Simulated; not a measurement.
**Run report: GeSi16, molecular dynamics (part 1 of 2)**

- system: GeSi16 (defect cell, 17 atoms in the cell)
- method: DFT PBE-D3(BJ), scalar-relativistic, plane waves, PAW, PAW set soft_1, no spin polarisation

It belongs to a series of runs on one base structure; here: dynamics from the start.

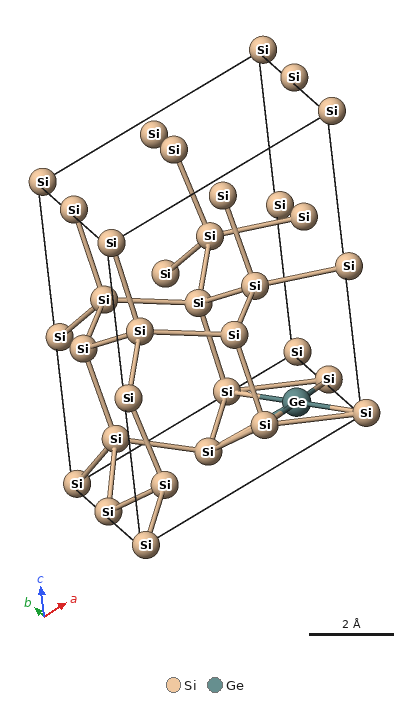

Fig. 1: The starting structure (ball-and-stick view of the cell of the calculation, seen slightly off an axis). An atom can appear more than once, as a periodic image.

Key numbers:

| quantity | value |
| --- | --- |
| outcome | finished |
| mean temperature over the second half | 1232 K |
| trajectory | 170 steps, 340 fs |
| ensemble | nvt_langevin |
| temperature in the input | 1500.0 K |
| time step | 2 fs |
| electrons treated | 78 |
| potential energy (free energy of the electrons) (last step) | −14465.2780 eV |
| Fermi energy (last step) | 7.227 eV |
| largest force (length of the vector) (last step) | 3.364 eV/Å |
| hardware | 1 thread of Arm Neoverse V1, 24 GiB of memory available, shared host |
| wall time | 19 min |
| peak memory | 0.68 GiB |

Remarks:

The k-point mesh is coarse for a cell of this size, so the results may not be converged. So short a trajectory is not equilibrated. The logged temperature at the start can lie below the typed one, since it is counted over all degrees of freedom.

Input:
```yaml
crystal:
  lattice:
    - [0.0, 5.43, 5.43]
    - [5.43, 0.0, 5.43]
    - [5.43, 5.43, 0.0]
  atoms:
    - { symbol: Si, position: [0.01230275, -0.03401331, 0.00995058] }
    - { symbol: Si, position: [0.15951344, 0.11301238, 0.11484046] }
    - { symbol: Si, position: [0.01779052, -0.00209995, 0.48683807] }
    - { symbol: Si, position: [0.12740864, 0.10772626, 0.63795625] }
    - { symbol: Si, position: [0.01232338, 0.51229099, 0.01004067] }
    - { symbol: Si, position: [0.10259938, 0.60254034, 0.19293458] }
    - { symbol: Si, position: [-0.02392531, 0.47602699, 0.57244011] }
    - { symbol: Si, position: [0.12741557, 0.62737184, 0.63806416] }
    - { symbol: Si, position: [0.522954, 0.02288845, -0.06815184] }
    - { symbol: Si, position: [0.61324555, 0.11318613, 0.1148102] }
    - { symbol: Si, position: [0.49799496, -0.00205372, 0.48683589] }
    - { symbol: Si, position: [0.6494668, 0.14940256, 0.55223366] }
    - { symbol: Si, position: [0.46606084, 0.51224307, 0.00996266] }
    - { symbol: Si, position: [0.61306628, 0.6594486, 0.11485694] }
    - { symbol: Si, position: [0.49794827, 0.517725, 0.48685596] }
    - { symbol: Si, position: [0.60777329, 0.62735868, 0.63796526] }
    - { symbol: Ge, position: [0.81280713, 0.3127326, 0.06244099] }
basis:
  ecutwfc: 420.0
kpoints:
  mp_grid: { grid: [2, 2, 2] }
hamiltonian:
  xc: pbe
  dispersion: d3bj
  pseudopotentials: { kind: paw, paw: { folder: soft_1 } }
scf:
  occupations: { method: fermi_dirac, width: 0.02 }
  lower_state_search: "off"
md:
  timestep: 2
  n_steps: 170
  ensemble: nvt_langevin
  temperature: 1500.0
  initial_velocities: maxwell_boltzmann
  seed: 36459
  friction: 0.005
```

Launch command:
```bash
dft run input.yaml --threads 1 --pin off --max-ram 3072MiB --backend cpu --events-out ev --progress --plain --runs-dir out
```

Log:
```
Warning: md: disabling space-group detection — thermal motion breaks the input geometry's symmetry, so no spatial operation reduces the k-mesh or symmetrises the density; time reversal is kept, so that k and −k are solved as one point where they differ and the mesh holds both, and exact exchange and, on two spinor components, a DFT+U term hold to it where the run has them: on two components no moment then forms, and a state that bears one, which a typed moment (crystal.atoms[].spin; refused beside efield: under a hybrid functional) reaches, can lie lower, under hf by electronvolts; crystal.symmetry.detect: false (a key that needs symmetry detection or time reversal refuses this as the deck is read) with time_reversal: false beside it drops time reversal too
Engine: dft, aarch64-unknown-linux-gnu
Pseudopotentials: kind: paw
Pseudopotential: Si, paw, valence charge 4, recommended cutoff 420 eV (normal), [file]
Pseudopotential: Ge, paw, valence charge 14, recommended cutoff 420 eV (normal), [file]
Functional definition: PBE
  parameter kappa = 0.804
  parameter beta = 0.06672455060314922
  exchange = pbe_x(kappa = kappa, mu = beta*pi^2/3)
  correlation = pbe_c(beta = beta)
Crystal: 17 atoms, lattice volume = 320.206 Å³
Basis set: ecut = 420 eV, 6231 PW (Γ), exchange–correlation on 108×108×108 points (8 copies of the dense FFT grid, shifted against one another)
Bands: 56, of which v1, the nominal top of the filled ones, is band 39 counted from 1 (38 counted from 0)
Symmetry: 1 space group operations
k-points: 8
Non-local potential: Si, projectors of the file, l = 0: 2, l = 1: 2, l = 2: 1
Non-local potential: Ge, projectors of the file, l = 0: 2, l = 1: 2, l = 2: 3, l = 3: 1
PAW form: soft (Blöchl's): semilocal exchange-correlation on the pseudo side does not see the compensation charge
PAW one-centre angular grid: Si, 110 points (default); XC on 64 Gauss nodes
PAW one-centre angular grid: Ge, 590 points (default); XC on 64 Gauss nodes
Initial density: superposition of atomic densities (chi_scale 0.1, normalization cell, long waves kept (reshape's long-wave potential 0.02 eV rms))
Initial wavefunctions: pseudopotential atomic-orbital guess
Functional: x = pbe(κ = 0.804, μ = 0.2195149727645171), c = pbe(β = 0.06672455060314922)
SCF iter   1: F=—  HF=-14470.142509 eV  |F-HF|=—  |Δ(HF+E_count)|=         —  Δρ=4.51e-2  dr2=5.99e0  ethr=3.10e-3  ⟨swp⟩=7.5  Hψ=2312  notcnv=0  defer=29
preconditioner: auto → Resta (q_TF=auto, 2.156 Å⁻¹)  ε∞=5.5  [insulator: Δε(μ)=0.243 eV  Ē_g=8.093 eV  σ=0.020 eV  W_gap=1.00  n_scr=58 (ndim 8)  ℏωp=17.1 eV  f_vac=0.000  D(μ)=0.14/eV (n_scr^D=0)  ε∞_Penn≈5.5]
SCF iter   2: F=—  HF=-14469.142864 eV  |F-HF|=—  |Δ(HF+E_count)|=    1.00e0  Δρ=2.62e-2  dr2=2.10e0  ethr=3.10e-3  ⟨swp⟩=2.0  Hψ=547  notcnv=0  defer=64
SCF iter   3: F=—  HF=-14468.674942 eV  |F-HF|=—  |Δ(HF+E_count)|=   4.68e-1  Δρ=2.53e-3  dr2=3.04e-2  ethr=2.69e-3  ⟨swp⟩=2.9  Hψ=638  notcnv=0  defer=71
SCF iter   4: F=—  HF=-14468.675141 eV  |F-HF|=—  |Δ(HF+E_count)|=   2.00e-4  Δρ=1.58e-3  dr2=9.71e-3  ethr=3.90e-5  ⟨swp⟩=3.0  Hψ=773  notcnv=0  defer=78
SCF iter   5: F=—  HF=-14468.679803 eV  |F-HF|=—  |Δ(HF+E_count)|=   4.66e-3  Δρ=5.62e-4  dr2=1.88e-3  ethr=1.24e-5  ⟨swp⟩=2.0  Hψ=738  notcnv=0  defer=78
SCF iter   6: F=—  HF=-14468.681153 eV  |F-HF|=—  |Δ(HF+E_count)|=   1.35e-3  Δρ=1.29e-4  dr2=8.20e-5  ethr=2.42e-6  ⟨swp⟩=2.0  Hψ=646  notcnv=0  defer=78
SCF iter   7: F=—  HF=-14468.681260 eV  |F-HF|=—  |Δ(HF+E_count)|=   1.06e-4  Δρ=3.08e-5  dr2=3.94e-6  ethr=1.05e-7  ⟨swp⟩=2.0  Hψ=682  notcnv=0  defer=78
SCF iter   8: F=—  HF=-14468.681236 eV  |F-HF|=—  |Δ(HF+E_count)|=   2.37e-5  Δρ=6.89e-6  dr2=2.34e-7  ethr=5.05e-9  ⟨swp⟩=2.0  Hψ=720  notcnv=0  defer=78
SCF iter   9: F=-14468.681236 eV  HF=-14468.681236 eV  |F-HF|=1.24e-8  |Δ(HF+E_count)|=   3.25e-7  Δρ=1.77e-6  dr2=1.59e-8  ethr=2.18e-11  ⟨swp⟩=3.8  Hψ=1751  notcnv=0
SCF 1 converged in 9 iterations: F = -14468.681236 eV  dr2 = 1.59e-8
  greatest PAW one-centre occupation: 0.998 electrons in one spin orbital (limit 2), on the Ge atom at site 16 (counted from 0), in its partial waves of l = 2
md step     0: t =     0.00 fs  T =  1411.8 K  F+E_penalty+E_count = -14468.68123635 eV  E_kin = 3.102240 eV  (9 SCF iters)
Initial density: handed on by an earlier stage of this run
Initial wavefunctions: those handed on with the density
iter 1 solved again at ethr=1.68e-5 eV; its pass at ethr=3.10e-3 eV (dr2=1.31e-2 eV) is discarded
SCF iter   1: F=—  HF=-14468.638271 eV  |F-HF|=—  |Δ(HF+E_count)|=         —  Δρ=1.99e-3  dr2=1.71e-2  ethr=1.68e-5  ⟨swp⟩=7.5  Hψ=2515  notcnv=0  defer=8
eigensolver tolerance schedule calibrated: the retry pair's looser diagonalisation under-reported the residual by θ = 0.23 (0.10/decade); ethr = c·dr2/N_el runs at the constant in force after the calibration composes with the one it found (an armed cap, an earlier calibration), c = 9.5e-2
preconditioner: auto → Resta (q_TF=auto, 2.156 Å⁻¹)  ε∞=5.6  [insulator: Δε(μ)=0.141 eV  Ē_g=7.959 eV  σ=0.020 eV  W_gap=0.94  n_scr=58 (ndim 8)  ℏωp=17.1 eV  f_vac=0.000  D(μ)=1.01/eV (n_scr^D=0)  ε∞_Penn≈5.6]
SCF iter   2: F=—  HF=-14468.634810 eV  |F-HF|=—  |Δ(HF+E_count)|=   3.46e-3  Δρ=1.04e-3  dr2=3.51e-3  ethr=1.68e-5  ⟨swp⟩=2.0  Hψ=600  notcnv=0  defer=4
SCF iter   3: F=—  HF=-14468.634126 eV  |F-HF|=—  |Δ(HF+E_count)|=   6.84e-4  Δρ=1.54e-4  dr2=5.42e-5  ethr=4.27e-6  ⟨swp⟩=2.4  Hψ=629  notcnv=0  defer=4
SCF iter   4: F=—  HF=-14468.634127 eV  |F-HF|=—  |Δ(HF+E_count)|=   1.50e-6  Δρ=3.18e-5  dr2=3.24e-6  ethr=6.60e-8  ⟨swp⟩=2.4  Hψ=736  notcnv=0  defer=4
SCF iter   5: F=—  HF=-14468.634093 eV  |F-HF|=—  |Δ(HF+E_count)|=   3.41e-5  Δρ=7.02e-6  dr2=2.85e-7  ethr=3.94e-9  ⟨swp⟩=2.0  Hψ=737  notcnv=0  defer=4
SCF iter   6: F=—  HF=-14468.634093 eV  |F-HF|=—  |Δ(HF+E_count)|=   5.11e-8  Δρ=3.63e-6  dr2=5.73e-8  ethr=3.47e-10  ⟨swp⟩=2.0  Hψ=740  notcnv=0  defer=4
SCF iter   7: F=-14468.634093 eV  HF=-14468.634093 eV  |F-HF|=2.44e-9  |Δ(HF+E_count)|=   1.10e-8  Δρ=1.27e-6  dr2=9.38e-9  ethr=2.07e-11  ⟨swp⟩=5.1  Hψ=1437  notcnv=0
SCF 2 converged in 7 iterations: F = -14468.634093 eV  dr2 = 9.38e-9
md step     1: t =     2.00 fs  T =  1502.4 K  F+E_penalty+E_count = -14468.63409301 eV  E_kin = 3.301447 eV  (7 SCF iters)
[... from here on the SCF iterations and repeated set-up lines of each step are left out, up to the last step ...]
md step     2: t =     4.00 fs  T =  1386.2 K  F+E_penalty+E_count = -14468.50181178 eV  E_kin = 3.046143 eV  (7 SCF iters)
md step     3: t =     6.00 fs  T =  1332.3 K  F+E_penalty+E_count = -14468.31392045 eV  E_kin = 2.927684 eV  (7 SCF iters)
md step     4: t =     8.00 fs  T =  1241.0 K  F+E_penalty+E_count = -14468.08419545 eV  E_kin = 2.726954 eV  (7 SCF iters)
md step     5: t =    10.00 fs  T =  1112.8 K  F+E_penalty+E_count = -14467.83390338 eV  E_kin = 2.445353 eV  (6 SCF iters)
md step     6: t =    12.00 fs  T =  1001.5 K  F+E_penalty+E_count = -14467.60364296 eV  E_kin = 2.200702 eV  (5 SCF iters)
md step     7: t =    14.00 fs  T =   935.8 K  F+E_penalty+E_count = -14467.41603333 eV  E_kin = 2.056337 eV  (6 SCF iters)
md step     8: t =    16.00 fs  T =   922.0 K  F+E_penalty+E_count = -14467.27932010 eV  E_kin = 2.026116 eV  (6 SCF iters)
md step     9: t =    18.00 fs  T =   988.2 K  F+E_penalty+E_count = -14467.19381684 eV  E_kin = 2.171470 eV  (6 SCF iters)
md step    10: t =    20.00 fs  T =   987.4 K  F+E_penalty+E_count = -14467.15792513 eV  E_kin = 2.169829 eV  (7 SCF iters)
md step    11: t =    22.00 fs  T =  1014.6 K  F+E_penalty+E_count = -14467.16407803 eV  E_kin = 2.229420 eV  (6 SCF iters)
md step    12: t =    24.00 fs  T =  1017.1 K  F+E_penalty+E_count = -14467.20285924 eV  E_kin = 2.235071 eV  (6 SCF iters)
md step    13: t =    26.00 fs  T =  1088.2 K  F+E_penalty+E_count = -14467.26989333 eV  E_kin = 2.391246 eV  (6 SCF iters)
md step    14: t =    28.00 fs  T =  1147.3 K  F+E_penalty+E_count = -14467.34577259 eV  E_kin = 2.521014 eV  (7 SCF iters)
md step    15: t =    30.00 fs  T =  1197.4 K  F+E_penalty+E_count = -14467.41547169 eV  E_kin = 2.631249 eV  (7 SCF iters)
md step    16: t =    32.00 fs  T =  1259.4 K  F+E_penalty+E_count = -14467.47300853 eV  E_kin = 2.767479 eV  (7 SCF iters)
md step    17: t =    34.00 fs  T =  1264.3 K  F+E_penalty+E_count = -14467.50180387 eV  E_kin = 2.778131 eV  (7 SCF iters)
md step    18: t =    36.00 fs  T =  1164.7 K  F+E_penalty+E_count = -14467.48912982 eV  E_kin = 2.559424 eV  (6 SCF iters)
md step    19: t =    38.00 fs  T =  1100.8 K  F+E_penalty+E_count = -14467.43465891 eV  E_kin = 2.418899 eV  (6 SCF iters)
md step    20: t =    40.00 fs  T =  1057.1 K  F+E_penalty+E_count = -14467.35330719 eV  E_kin = 2.322958 eV  (8 SCF iters)
md step    21: t =    42.00 fs  T =  1012.6 K  F+E_penalty+E_count = -14467.25180333 eV  E_kin = 2.225028 eV  (6 SCF iters)
md step    22: t =    44.00 fs  T =  1030.7 K  F+E_penalty+E_count = -14467.13688252 eV  E_kin = 2.264796 eV  (6 SCF iters)
md step    23: t =    46.00 fs  T =  1009.4 K  F+E_penalty+E_count = -14467.02169853 eV  E_kin = 2.218055 eV  (6 SCF iters)
md step    24: t =    48.00 fs  T =  1006.5 K  F+E_penalty+E_count = -14466.91063869 eV  E_kin = 2.211743 eV  (6 SCF iters)
md step    25: t =    50.00 fs  T =   908.2 K  F+E_penalty+E_count = -14466.80703361 eV  E_kin = 1.995760 eV  (6 SCF iters)
md step    26: t =    52.00 fs  T =   801.7 K  F+E_penalty+E_count = -14466.71613667 eV  E_kin = 1.761686 eV  (6 SCF iters)
md step    27: t =    54.00 fs  T =   784.0 K  F+E_penalty+E_count = -14466.63843443 eV  E_kin = 1.722883 eV  (6 SCF iters)
md step    28: t =    56.00 fs  T =   821.2 K  F+E_penalty+E_count = -14466.57162116 eV  E_kin = 1.804588 eV  (6 SCF iters)
md step    29: t =    58.00 fs  T =   872.1 K  F+E_penalty+E_count = -14466.51411936 eV  E_kin = 1.916417 eV  (6 SCF iters)
md step    30: t =    60.00 fs  T =   864.6 K  F+E_penalty+E_count = -14466.46890664 eV  E_kin = 1.899843 eV  (7 SCF iters)
md step    31: t =    62.00 fs  T =   819.0 K  F+E_penalty+E_count = -14466.42581411 eV  E_kin = 1.799767 eV  (5 SCF iters)
md step    32: t =    64.00 fs  T =   829.3 K  F+E_penalty+E_count = -14466.39235690 eV  E_kin = 1.822394 eV  (5 SCF iters)
md step    33: t =    66.00 fs  T =   821.5 K  F+E_penalty+E_count = -14466.37724212 eV  E_kin = 1.805191 eV  (6 SCF iters)
md step    34: t =    68.00 fs  T =   808.6 K  F+E_penalty+E_count = -14466.37698714 eV  E_kin = 1.776904 eV  (6 SCF iters)
md step    35: t =    70.00 fs  T =   808.2 K  F+E_penalty+E_count = -14466.38200417 eV  E_kin = 1.775866 eV  (6 SCF iters)
md step    36: t =    72.00 fs  T =   844.2 K  F+E_penalty+E_count = -14466.38728565 eV  E_kin = 1.854960 eV  (6 SCF iters)
md step    37: t =    74.00 fs  T =   897.2 K  F+E_penalty+E_count = -14466.39086105 eV  E_kin = 1.971481 eV  (6 SCF iters)
md step    38: t =    76.00 fs  T =   992.2 K  F+E_penalty+E_count = -14466.39341795 eV  E_kin = 2.180334 eV  (6 SCF iters)
md step    39: t =    78.00 fs  T =   975.9 K  F+E_penalty+E_count = -14466.40379912 eV  E_kin = 2.144372 eV  (6 SCF iters)
md step    40: t =    80.00 fs  T =   917.2 K  F+E_penalty+E_count = -14466.43108416 eV  E_kin = 2.015541 eV  (8 SCF iters)
md step    41: t =    82.00 fs  T =   840.2 K  F+E_penalty+E_count = -14466.47039280 eV  E_kin = 1.846274 eV  (5 SCF iters)
md step    42: t =    84.00 fs  T =   857.5 K  F+E_penalty+E_count = -14466.51505575 eV  E_kin = 1.884299 eV  (5 SCF iters)
md step    43: t =    86.00 fs  T =   926.3 K  F+E_penalty+E_count = -14466.58364706 eV  E_kin = 2.035414 eV  (6 SCF iters)
md step    44: t =    88.00 fs  T =   958.3 K  F+E_penalty+E_count = -14466.67664704 eV  E_kin = 2.105708 eV  (5 SCF iters)
md step    45: t =    90.00 fs  T =   962.2 K  F+E_penalty+E_count = -14466.76805307 eV  E_kin = 2.114447 eV  (6 SCF iters)
md step    46: t =    92.00 fs  T =  1115.9 K  F+E_penalty+E_count = -14466.84329686 eV  E_kin = 2.452153 eV  (6 SCF iters)
md step    47: t =    94.00 fs  T =  1170.3 K  F+E_penalty+E_count = -14466.89204013 eV  E_kin = 2.571687 eV  (6 SCF iters)
md step    48: t =    96.00 fs  T =  1127.7 K  F+E_penalty+E_count = -14466.90845706 eV  E_kin = 2.478032 eV  (6 SCF iters)
md step    49: t =    98.00 fs  T =  1181.9 K  F+E_penalty+E_count = -14466.89557945 eV  E_kin = 2.597042 eV  (5 SCF iters)
md step    50: t =   100.00 fs  T =  1201.6 K  F+E_penalty+E_count = -14466.85747367 eV  E_kin = 2.640520 eV  (7 SCF iters)
md step    51: t =   102.00 fs  T =  1150.4 K  F+E_penalty+E_count = -14466.79265502 eV  E_kin = 2.527840 eV  (5 SCF iters)
md step    52: t =   104.00 fs  T =  1129.3 K  F+E_penalty+E_count = -14466.70598231 eV  E_kin = 2.481483 eV  (7 SCF iters)
md step    53: t =   106.00 fs  T =  1026.9 K  F+E_penalty+E_count = -14466.60335747 eV  E_kin = 2.256466 eV  (6 SCF iters)
md step    54: t =   108.00 fs  T =  1019.7 K  F+E_penalty+E_count = -14466.49646484 eV  E_kin = 2.240640 eV  (6 SCF iters)
md step    55: t =   110.00 fs  T =  1064.5 K  F+E_penalty+E_count = -14466.38604806 eV  E_kin = 2.339190 eV  (6 SCF iters)
automatic band count: iteration 1 solves 51 bands in place of 56: the le
[...]
SCF iter   4: F=—  HF=-14465.278031 eV  |F-HF|=—  |Δ(HF+E_count)|=   2.77e-5  Δρ=3.37e-5  dr2=5.52e-6  ethr=6.32e-8  ⟨swp⟩=2.1  Hψ=708  notcnv=0  defer=1
SCF iter   5: F=—  HF=-14465.277998 eV  |F-HF|=—  |Δ(HF+E_count)|=   3.30e-5  Δρ=9.89e-6  dr2=6.31e-7  ethr=7.08e-9  ⟨swp⟩=3.0  Hψ=744  notcnv=0  defer=1
SCF iter   6: F=—  HF=-14465.277998 eV  |F-HF|=—  |Δ(HF+E_count)|=   6.89e-8  Δρ=5.91e-6  dr2=2.28e-7  ethr=8.09e-10  ⟨swp⟩=2.0  Hψ=745  notcnv=0  defer=1
SCF iter   7: F=—  HF=-14465.277998 eV  |F-HF|=—  |Δ(HF+E_count)|=   4.79e-8  Δρ=2.74e-6  dr2=6.27e-8  ethr=2.92e-10  ⟨swp⟩=2.2  Hψ=541  notcnv=0  defer=1
SCF iter   8: F=-14465.277998 eV  HF=-14465.277998 eV  |F-HF|=1.77e-9  |Δ(HF+E_count)|=  1.66e-10  Δρ=7.54e-7  dr2=4.24e-9  ethr=2.18e-11  ⟨swp⟩=3.1  Hψ=1573  notcnv=0
WARN: dispersion: an atom stands within reach of a switch of its C6 between two reference coordination numbers of its element: through that C6 alone, e_disp changes by 0.025 eV or more while the distances to its neighbours run over a stretch of 0.05 Å that contains this geometry (sites counted from 0 in the run's list of atoms or, in a supercell that it derives, in that cell's: here a list of 17) — site 13 (Si): coordination number 3.590 (about 3.41 to 3.77 with every neighbour 0.05 Å farther or nearer), switch near 3.404 between the references 3.868 (weight 0.80) and 2.941 (weight 0.20), e_disp changing by some 0.04 eV. This is how the published method behaves, and the energy and the forces stay consistent. Where you compare this geometry's total energy with another's, compare their components.e_disp too, and, where the geometries are yours to choose, keep both on one side of the switch, which a site's coordination number tells: a relaxation that ends in reach of it can search the other side under relax.adjacent_minimum: search, except where no move that the cell, the constraints and the symmetry allow carries the atom there
SCF 171 converged in 8 iterations: F = -14465.277998 eV  dr2 = 4.24e-9
md step   170: t =   340.00 fs  T =  1489.4 K  F+E_penalty+E_count = -14465.27799837 eV  E_kin = 3.272825 eV  (8 SCF iters)
```

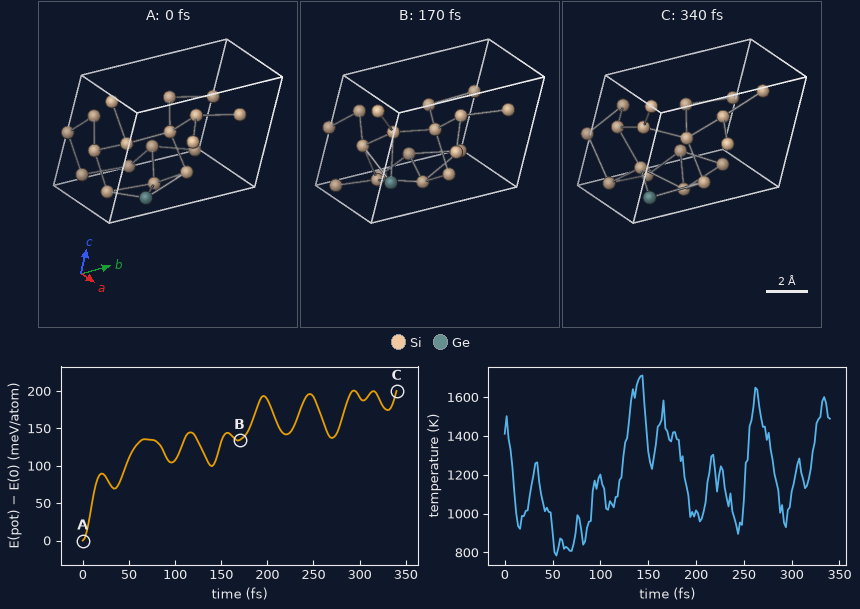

Fig. 2: Frames of the molecular dynamics (ball-and-stick, reduced simulation cell, seen slightly off an axis) above the curves, on which the letters mark them. The trajectory kept here has 171 frames over 340 fs. The temperature starts at 1412 K, ranges from 784 to 1712 K and averages 1232 K over the second half. The potential energy ends 200.2 meV/atom above its first value. With the common drift removed, the root-mean-square displacement is 0.94 Å, and Si9 has moved furthest (1.55 Å).

```
NSCF: frozen V_eff on 8 k-points
the band table was solved once a step of the walk had ended and its energy, with any forces and stress, was formed, with the checks that follow a solve (2144 applications of the Hamiltonian). They found nothing against the state; the energy, forces and stress were not computed again (output.eigenvalues in the input reference)
SCF converged after 8 iterations
Free energy (F): -14465.277998 eV
Harris-Foulkes:  -14465.277998 eV  (|F-HF|=1.77e-9)
Internal energy: -14465.268668 eV  (E = F + TS)
E sigma→0 (E₀):  -14465.273333 eV
Entropy (-TS):   -0.009330 eV (-0.549 meV/atom)
Fermi energy:    7.226576 eV
--- Per-component energies (eV) ---
  E_band       = -32.090710
  E_kinetic    = 738.721595
  E_local      = -3239.655257  (includes V_loc(G=0)·N_el)
  E_nonlocal   = 577.275891
  E_hartree    = 1513.624048
  E_xc         = -974.901574
  E_vxc        = -828.605454  (∫ρ·V_xc dr)
  E_paw        = -10190.826330  (= ΣΔE_a)
  E_vpaw       = -307.074525  (= ΣTr[D̂ρ^β])
  E_aug_tail   = 0.000644  (compensation charges beyond the density's cutoff)
  E_ewald      = -2883.831758
  E_disp       = -5.675928  (pairwise vdW)
  E_smearing   = -0.009330  (= −TS)
  E_closure    = -0.000000  (closes the sum)
  Σ components = -14465.277998   (vs F -14465.277998, Δ=0.00e0)
```
